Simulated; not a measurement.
CH5Cl2In: several calculations on one system

## 1. Relaxation

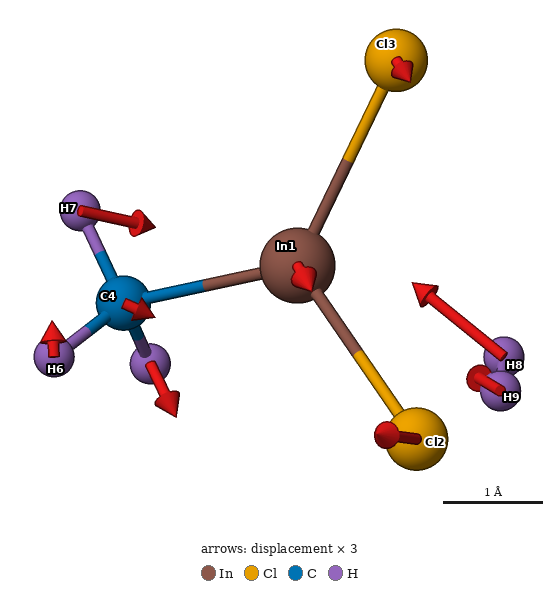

This is a relaxation of CH5Cl2In. The starting structure is drawn; red arrows show the displacements, magnified 3 times. The two geometries are superimposed by the best rigid fit.

Style: ball-and-stick. Shown at a tilt.

The run was meant to prepare an end point of a later path (reaction) calculation, from a guessed geometry; whether the relaxed structure still is that end point isn't judged here.

All numbers below come from an electronic-structure code, RKS BHLYP-D4/def2-SVP. (no spin polarisation; force threshold 0.03 eV/Å; at most 50 steps)

Q: What happened in the run?

A: An H atom moves most after the best rigid fit: 0.42 Å. By element the largest moves are H 0.42 Å, Cl 0.32 Å, In 0.14 Å, C 0.12 Å. Near-neighbour distances that change, for instance: Cl–In 2.415 → 2.350 Å, H–H 0.719 → 0.755 Å, Cl–In 2.340 → 2.347 Å, C–In 2.135 → 2.139 Å. Among the angles between lasting bonds that change: Cl–In–C 126.4° → 124.1°, Cl–In–C 122.2° → 124.2°. The energy falls by 2.39 kcal/mol in 6 geometry steps. The largest force component goes from 1.1 to 0.011 eV/Å. Cost: 27 s on 2 threads of Intel(R) Xeon(R) Platinum 8259CL CPU @ 2.50GHz (Skylake/Cascade Lake) (shared host), peak memory 0.26 GiB.

Limits of the set-up: the start holds two separate molecules, 2.6 Å apart at their closest, whose relative position is a soft coordinate.

## 2. Relaxation

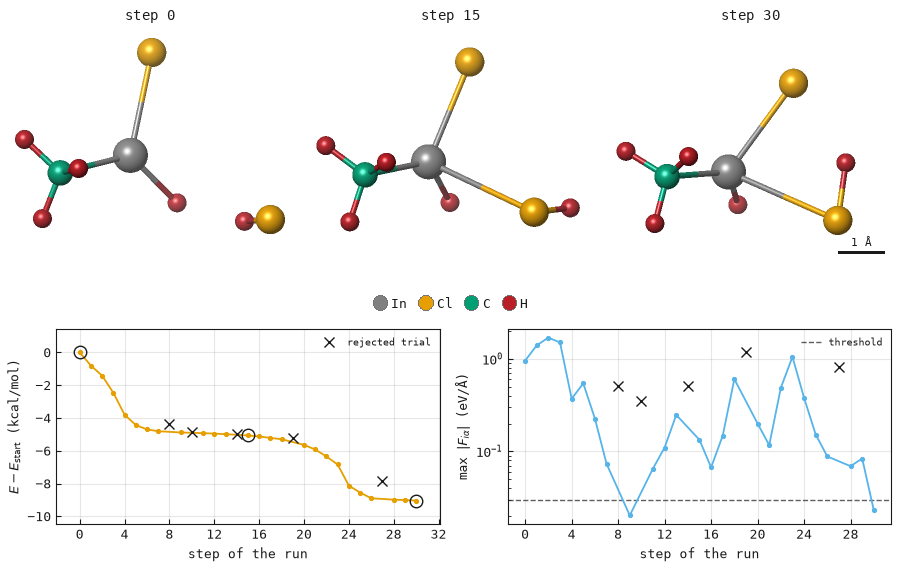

Frames of a relaxation of CH5Cl2In, marked on the history of the run. Style: ball-and-stick. Shown at a tilt.

The run was meant to prepare an end point of a later path (reaction) calculation, from a guessed geometry; whether the relaxed structure still is that end point isn't judged here.

Computed with RKS BHLYP-D4/def2-SVP.

The input:
```yaml
crystal:
  periodic: [false, false, false]
  atoms:
    - { symbol: In, position_ang: [0.007718, -0.718456, -0.491316] }
    - { symbol: Cl, position_ang: [0.061238, -0.207955, 3.107603] }
    - { symbol: Cl, position_ang: [1.938278, 0.363089, -1.330809] }
    - { symbol: C, position_ang: [-1.879928, -0.032607, -1.231059] }
    - { symbol: H, position_ang: [-2.653016, -0.788197, -1.094006] }
    - { symbol: H, position_ang: [-2.176153, 0.865548, -0.685811] }
    - { symbol: H, position_ang: [-1.777158, 0.229326, -2.284231] }
    - { symbol: H, position_ang: [0.461967, -1.987281, 0.639295] }
    - { symbol: H, position_ang: [0.415154, -1.239466, 2.345733] }
basis:
  gaussian: { orbitals: def2-SVP }
hamiltonian:
  xc: { name: BHLYP }
  dispersion: d4
relax:
  f_tol: 0.03
  max_steps: 50
```

Command:
```bash
dft run input.yaml --threads 2 --pin off --max-ram 3072MiB --backend cpu --events-out ev --progress --plain --runs-dir out
```

Describe the path.

Answer. The largest move after the best rigid fit is that of H9, 1.52 Å. By element the largest moves are H 1.52 Å, Cl 1.22 Å, In 0.44 Å, C 0.17 Å. Among the contacts that change: In1–Cl2 3.635 → 2.961 Å, In1–Cl3 2.367 → 2.437 Å, In1–H8 1.759 → 1.707 Å, Cl2–H9 1.330 → 1.302 Å. Bond angles that change, for instance: Cl3–In1–C4 116.8° → 110.4°, C4–In1–H8 132.9° → 138.6°. Among other motions, groups turn about In1–C4 by about 55°. After 25 accepted moves (30 points after the start) the energy has fallen by 9.04 kcal/mol. Largest force component: 0.96 eV/Å at the start, 0.023 eV/Å at the end. The line search rejected the trial steps at points 8, 10, 14, 19, 27 of the run, counted from 0. The forces were under the threshold at step 9 (counted from 0), but the run went on from there. From step 0 to 15: Cl and H atoms move most (0.83 Å), energy −5.06 kcal/mol. From step 15 to 30: H9 moves most (1.16 Å), energy −3.98 kcal/mol.

```
step  E − E(0), kcal/mol  largest force component, eV/Å      note
   0                0.00                         0.9578          
   1               -0.80                         1.4026          
   2               -1.42                         1.6977          
   3               -2.46                         1.5047          
   4               -3.80                         0.3701          
   5               -4.43                         0.5435          
   6               -4.69                         0.2264          
   7               -4.80                         0.0736          
   8               -4.33                         0.5094  rejected
   9               -4.88                         0.0203          
  10               -4.88                         0.3510  rejected
  11               -4.92                         0.0652          
  12               -4.95                         0.1100          
  13               -4.98                         0.2475          
  14               -4.94                         0.5109  rejected
  15               -5.06                         0.1331          
  16               -5.12                         0.0670          
  17               -5.21                         0.1480          
  18               -5.29                         0.6045          
  19               -5.24                         1.1875  rejected
  21               -5.92                         0.1167          
  22               -6.35                         0.4865          
  23               -6.83                         1.0526          
  24               -8.12                         0.3784          
  25               -8.55                         0.1519          
  26               -8.89                         0.0880          
  27               -7.82                         0.8110  rejected
  28               -8.98                         0.0691          
  29               -9.00                         0.0836          
  30               -9.04                         0.0230
```

## 3. Path

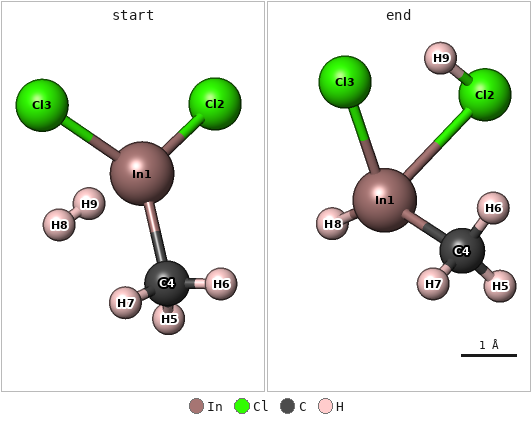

The two relaxed end points of a path for CH5Cl2In, made up at the start of CH3Cl2In and H2. The picture is a ball-and-stick view, seen from a free direction.

Theory: RKS BHLYP-D4/def2-SVP.

Set-up: 7 movable images; climbing image; force threshold 0.05 eV/Å; iteration limit 50.

Start:
```xyz
9

In   -0.0108    0.2879    0.0865
Cl    0.1124    0.7308    2.3911
Cl    2.1063    0.3708   -0.9220
C    -1.8369   -0.0340   -0.9799
H    -2.3412   -0.9073   -0.5636
H    -2.4783    0.8407   -0.8606
H    -1.6217   -0.1950   -2.0362
H     0.2601   -2.4441    0.5803
H     0.2081   -2.1657    1.2799
```

End:
```xyz
9

In   -0.1618   -1.2003   -0.3418
Cl   -0.0680   -0.1608    2.4290
Cl    1.8049    0.2386   -0.3562
C    -1.8830   -0.1222   -1.0295
H    -2.7946   -0.5209   -0.5813
H    -1.7733    0.9297   -0.7641
H    -1.9591   -0.2061   -2.1164
H     0.2987   -2.8145   -0.0307
H     0.9343    0.3404    1.7665
```

### Predict the minimum-energy path and its barrier.

The highest point, image 3, lies 137.5 kJ/mol above the start and 74.5 kJ/mol above the end; the end is at +63.1 kJ/mol relative to the start. Breaking: H8–H9 (0.75 → 1.10 at the top → 3.69 Å). Forming: Cl2–H9 (3.10 → 1.53 at the top → 1.30 Å), In1–H8 (2.79 → 1.89 at the top → 1.71 Å). The band is converged. At the top, the vibrational analysis gives one imaginary mode (1200i cm⁻¹), as a transition state must have.

Energies of the converged images:

| image | path (Å) | E (kJ/mol) |
| --- | --- | --- |
| 0 | 0.00 | 0.0 |
| 1 | 0.61 | 4.6 |
| 2 | 1.22 | 47.0 |
| 3 | 1.83 | 137.5 |
| 4 | 2.57 | 92.2 |
| 5 | 3.30 | 81.1 |
| 6 | 4.03 | 79.0 |
| 7 | 4.76 | 71.9 |
| 8 | 5.49 | 63.1 |

The geometry at the top of the path:

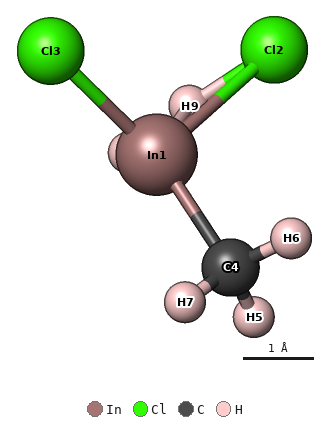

Limits of the set-up: the start holds two separate molecules, 2.7 Å apart at their closest, whose relative position is a soft coordinate.

Cost: 5.6 min on 2 threads of Intel(R) Xeon(R) Platinum 8259CL CPU @ 2.50GHz (Skylake/Cascade Lake), on a shared host, peak memory 0.29 GiB.
